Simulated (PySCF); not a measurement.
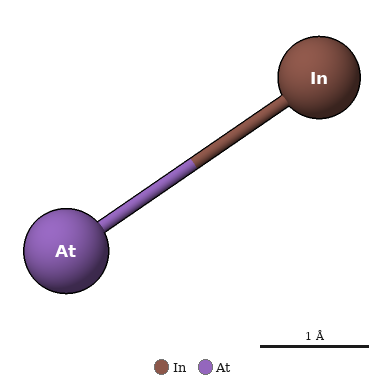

A diatomic species, drawn at its MN15/def2-SVPD bond length. The species is neutral and a spin singlet. Program: PySCF 2.14.0; In def2-SVPD with ECP28, At def2-SVPD with ECP60; scalar-relativistic core potentials.

Give the equilibrium distance, the harmonic wavenumber and the dissociation energy to ground-configuration atoms with CCSD(T)/def2-SVPD; HF/def2-SVPD; MN15/def2-SVPD; PBE/def2-SVPD; SCS-MP2/def2-SVPD.

The species is InAt.

```tsv
level	r_e (Å)	ω_e (cm⁻¹)	D_e (eV)
CCSD(T)/def2-SVPD	2.902	149	3.22
HF/def2-SVPD	2.923	143	2.38
MN15/def2-SVPD	2.865	152	3.38
PBE/def2-SVPD	2.901	146	3.54
SCS-MP2/def2-SVPD	2.905	148	3.20
```
